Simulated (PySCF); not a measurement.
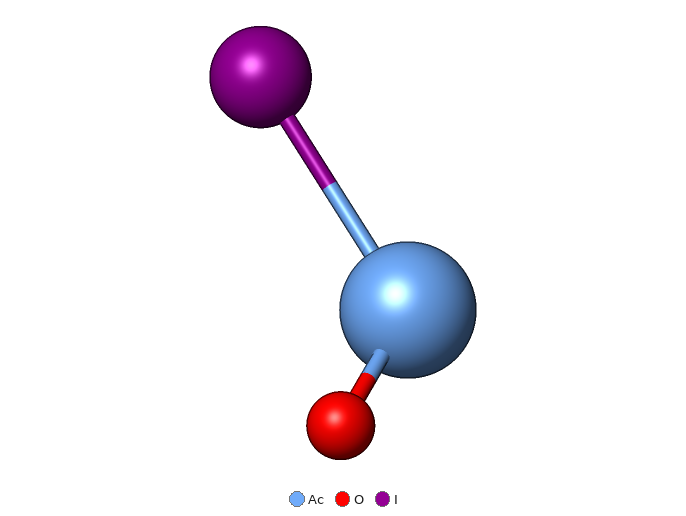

The picture shows a molecular structure as a ball-and-stick model.

Charge 0, singlet. Computed geometry: B3LYP/RSC97/def2-SVP with core potentials optimisation.

What is the molecular formula?

Answer. AcIO, 3 atoms: 1 actinium, 1 iodine and 1 oxygen.

Which point group does it belong to?

Answer. Cs.

How many bonds of each kind are drawn?

Answer. 1 Ac–O, 1 Ac–I. Sticks follow a distance rule.

More results for the same structure follow; atom numbers are the same in all pictures, views and colours differ.

## Shape

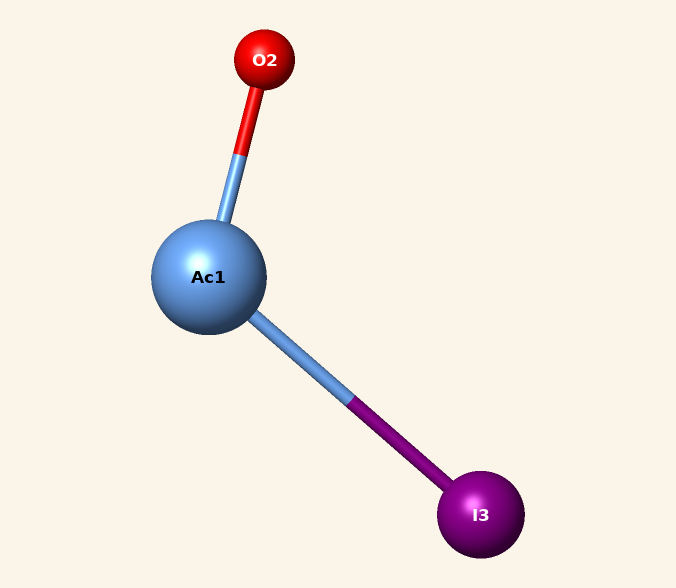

Atoms carry their numbers in the input.

Estimate the angles O2–Ac1–I3.

| angle | degrees |
| --- | --- |
| O2–Ac1–I3 | 116.4 |

## Bond orders

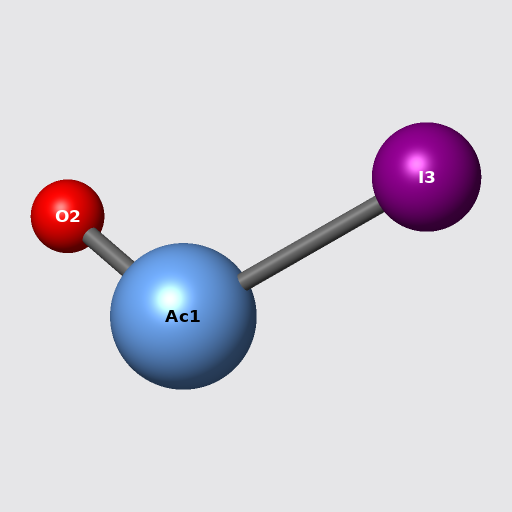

Every bond is drawn as one stick. Level of theory: B3LYP/RSC97/def2-SVP, core potentials on Ac, I (PySCF 2.14.0).

List the Mayer bond orders of Ac1–O2, Ac1–I3.

```csv
bond,Mayer order,length (Å)
Ac1–O2,2.39,1.960
Ac1–I3,1.17,3.157
```

## Electronic properties

Level of theory: RKS-based B3LYP, Ac Stuttgart RSC 1997 with ECP60, O def2-SVP, I def2-SVP with ECP28; scalar-relativistic core potentials; density fitting (PySCF 2.14.0).

Predict the main results.

- dipole moment: 8.10 D
- HOMO energy (Kohn–Sham orbital): −6.29 eV
- LUMO energy (Kohn–Sham orbital): −2.75 eV
- HOMO–LUMO gap: 3.53 eV
- mean static polarisability: 79.8 bohr³
- ideal-gas entropy at 298 K (rigid rotor, harmonic): 331.5 J/(mol K)
- harmonic zero-point energy: 6.0 kJ/mol

## Vibrations

Harmonic vibrations computed with RKS-based B3LYP, Ac Stuttgart RSC 1997 with ECP60, O def2-SVP, I def2-SVP with ECP28; scalar-relativistic core potentials; density fitting (PySCF 2.14.0) at a stationary point of the same level.

How many vibrational modes are there, and where do they lie?

Answer. 3 modes: 86, 144, 767 cm⁻¹.

## Charges

The questions are on Mulliken charges. Method: RKS-based B3LYP, Ac Stuttgart RSC 1997 with ECP60, O def2-SVP, I def2-SVP with ECP28; scalar-relativistic core potentials; density fitting (PySCF 2.14.0).

Give the Mulliken charges atom by atom.

```
atom  value (e)
 Ac1       0.75
  O2      −0.41
  I3      −0.34
```

Mulliken values depend strongly on the basis set and can even reverse the polarity of a bond. The search tried a few shapes and spins; others may lie lower.

Cost: the PySCF run behind this (3 atoms in its input) took 2 min of wall time on 4 threads (processor not recorded).
